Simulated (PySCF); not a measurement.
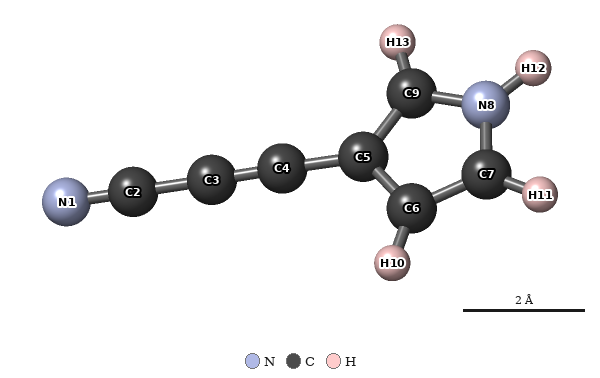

Figure 1. The structure as given in the input (ball-and-stick view, seen at a tilt; atoms are numbered from 1 in the order of the input).

# Run report: C₇H₄N₂, NMR shielding calculation

C₇H₄N₂, SMILES N#CC#Cc1cc[nH]c1, computed with GIAO PBE0/pcSseg-1 NMR shielding, non-relativistic, gas phase (PySCF 2.14.0).

The geometry comes from this level: GFN2-xTB. Figures and captions count atoms from 1; the log counts them from 0 in places.

The input
```
{"job": {"kind": "nmr", "xc": "PBE0", "basis": "pcSseg-1"}, "charge": 0, "multiplicity": 1}
N      5.036180    -0.838570     0.099363
C      3.900565    -0.649629     0.078579
C      2.563014    -0.425922     0.056347
C      1.366493    -0.222358     0.048868
C     -0.009080     0.004999     0.011222
C     -0.851836    -0.115059    -1.128696
C     -2.114957     0.195580    -0.720487
N     -2.079852     0.497096     0.606860
C     -0.814017     0.387467     1.067547
H     -0.538241    -0.397773    -2.113155
H     -3.030952     0.224257    -1.276010
H     -2.876896     0.761231     1.162125
H     -0.554809     0.579168     2.089706
```

The first line tells a small driver script what to run in PySCF; the rest is the geometry in Å.

Run on 1 CPU thread, shared host.

Command:
```bash
OMP_NUM_THREADS=1 python <driver script> task.json out
```

What the program printed
```
coarse grid: 12208 points
cycle   1  E = -377.9692977889  dE =  1.922e+00  |g| = 4.699e-01  |ddm| = 3.992e+00
cycle   2  E = -377.8550502490  dE =  1.142e-01  |g| = 8.590e-01  |ddm| = 1.513e+00
cycle   3  E = -378.0228397545  dE = -1.678e-01  |g| = 1.658e-01  |ddm| = 9.417e-01
cycle   4  E = -378.0283365151  dE = -5.497e-03  |g| = 7.457e-02  |ddm| = 2.055e-01
cycle   5  E = -378.0295643233  dE = -1.228e-03  |g| = 2.726e-02  |ddm| = 8.412e-02
cycle   6  E = -378.0297208285  dE = -1.565e-04  |g| = 8.442e-03  |ddm| = 2.593e-02
cycle   7  E = -378.0297341093  dE = -1.328e-05  |g| = 3.676e-03  |ddm| = 8.620e-03
cycle   8  E = -378.0297376865  dE = -3.577e-06  |g| = 8.035e-04  |ddm| = 3.679e-03
final grid: 121928 points
cycle   9  E = -378.0808639168  dE = -2.938e-05  |g| = 7.022e-03  |ddm| = 9.998e-02
cycle  10  E = -378.0808531977  dE =  1.072e-05  |g| = 9.777e-03  |ddm| = 1.581e-02
cycle  11  E = -378.0808744322  dE = -2.123e-05  |g| = 2.505e-03  |ddm| = 9.355e-03
cycle  12  E = -378.0808759281  dE = -1.496e-06  |g| = 5.500e-04  |ddm| = 2.175e-03
cycle  13  E = -378.0808759884  dE = -6.026e-08  |g| = 1.741e-04  |ddm| = 5.933e-04
cycle  14  E = -378.0808759945  dE = -6.145e-09  |g| = 5.525e-05  |ddm| = 1.839e-04
cycle  15  E = -378.0808759952  dE = -6.704e-10  |g| = 1.957e-05  |ddm| = 6.451e-05
```

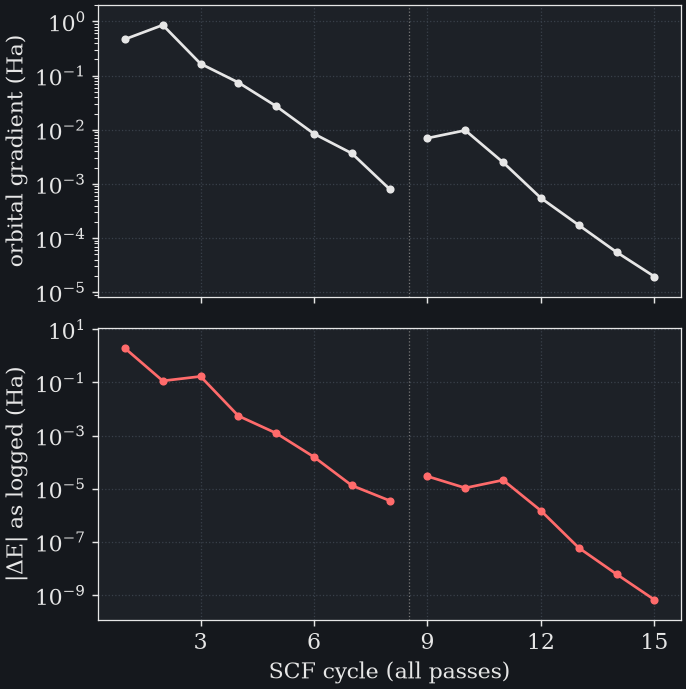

Figure 2. Convergence of the self-consistent field: orbital gradient and size of the energy change against the SCF cycle. The dotted line marks the change from a coarse to the final integration grid. The first 8 cycles use a coarse grid, the final grid takes over at cycle 9, and the field converges after 15 cycles in all.

```
converged SCF energy = -378.0808759952

GIAO shielding tensors (ppm)
atom      isotropic    diamagn.    paramagn.     s11        s22        s33       span
  0 N      -45.726     342.373    -388.099   -222.176   -198.634    283.631    505.808
  1 C       74.623     265.957    -191.334    -33.144    -33.092    290.106    323.250
  2 C      112.700     244.663    -131.963     45.815     75.496    216.789    170.975
  3 C      104.905     244.766    -139.862      4.080      4.678    305.957    301.877
  4 C       80.626     257.876    -177.250     20.049     65.560    156.267    136.218
  5 C       64.687     247.382    -182.694    -14.994     51.214    157.842    172.835
  6 C       65.161     252.523    -187.362     -8.197     62.575    141.103    149.300
  7 N       92.802     328.501    -235.698      4.329     91.140    182.938    178.610
  8 C       54.867     249.442    -194.576    -25.899     50.838    139.661    165.560
  9 H       24.849      30.638      -5.789     22.315     25.147     27.083      4.768
 10 H       25.018      28.990      -3.971     21.679     25.482     27.893      6.214
 11 H       23.823      29.481      -5.658     17.867     23.316     30.287     12.420
 12 H       24.477      30.947      -6.470     21.335     25.064     27.033      5.698
```

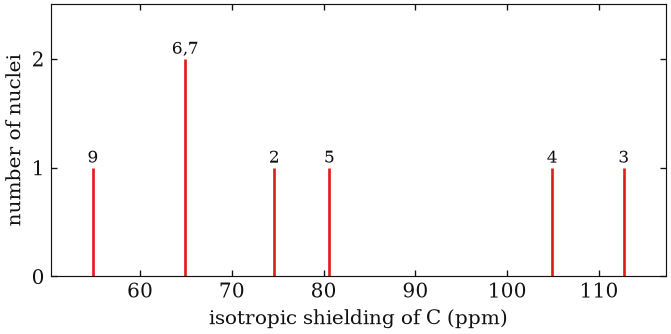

Figure 3. Isotropic shieldings of the carbon nuclei in this fixed geometry, labelled by atom number; shielding grows to the right, so chemical shift grows to the left. The least shielded is C9 (54.9 ppm), the most shielded C3 (112.7 ppm).

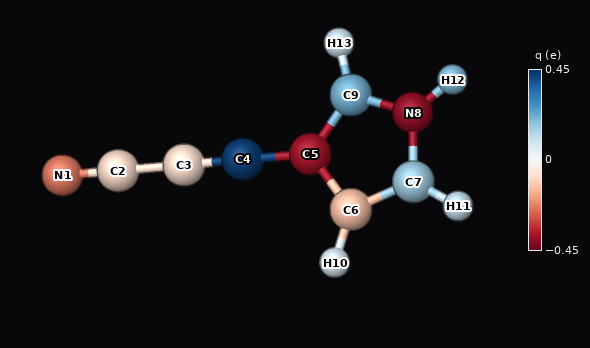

Figure 4. Mulliken charges, as the colour of each atom (ball-and-stick view, seen at a tilt; atoms are numbered from 1 in the order of the input). By element: N −0.39 to −0.24, C −0.37 to +0.42 and H +0.07 to +0.20 e.

Key numbers

```tsv
quantity	value
outcome	converged
total energy	−378.080876 hartree
HOMO	−6.87 eV
LUMO	−1.34 eV
dipole moment	8.23 D
isotropic shielding, N	−45.7 to 92.8 ppm
isotropic shielding, C	54.9 to 112.7 ppm
isotropic shielding, H	23.8 to 25.0 ppm
wall time	38 s
peak memory	0.71 GiB
```

Hardware used: one thread of Arm Neoverse N1. The machine was shared with other jobs.
